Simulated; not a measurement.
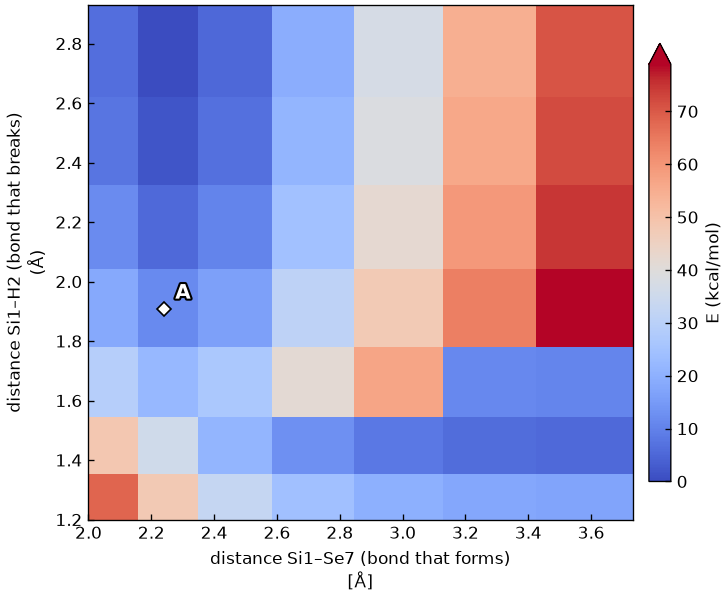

The reacting system F2H4SeSi (fragments F₂H₂Si + H₂Se where the first distance is long, F₂H₂SeSi + H₂ where the second is long). The first coordinate is: distance Si1–Se7 (bond that forms); the second: distance Si1–H2 (bond that breaks). Relaxed at each point: all other coordinates. The grid has 7 × 7 points. Points are written as (first, second). All energies are given in kcal/mol relative to the lowest grid point. Energies and slopes of some neighbouring points disagree (a jump in structure or state, or too coarse a mesh). The reference is spin-restricted, so regions where a bond is pulled apart into radicals lie too high. Theory: RKS PBE0-D4/def2-SVP.

In the figure: one coloured cell a grid point, one colour for all values above the top of the scale, the point A.

### Is A at rest? If not, where is it pushed?

A, at (2.239 Å, 1.909 Å), is not a stationary point. The computed force is 7.3 kcal/mol for each Å towards larger values of the first coordinate and 30 kcal/mol for each Å towards larger values of the second coordinate.

The run behind this (8 atoms in its input) took 39 min (wall time) on one thread of Intel Xeon Platinum 8488C (Sapphire Rapids). Command: `dft run input.yaml --threads 1 --pin off --max-ram 2560MiB --backend cpu --events-out ev --progress --plain --runs-dir out`. The host was shared with other jobs. The program was a development build.
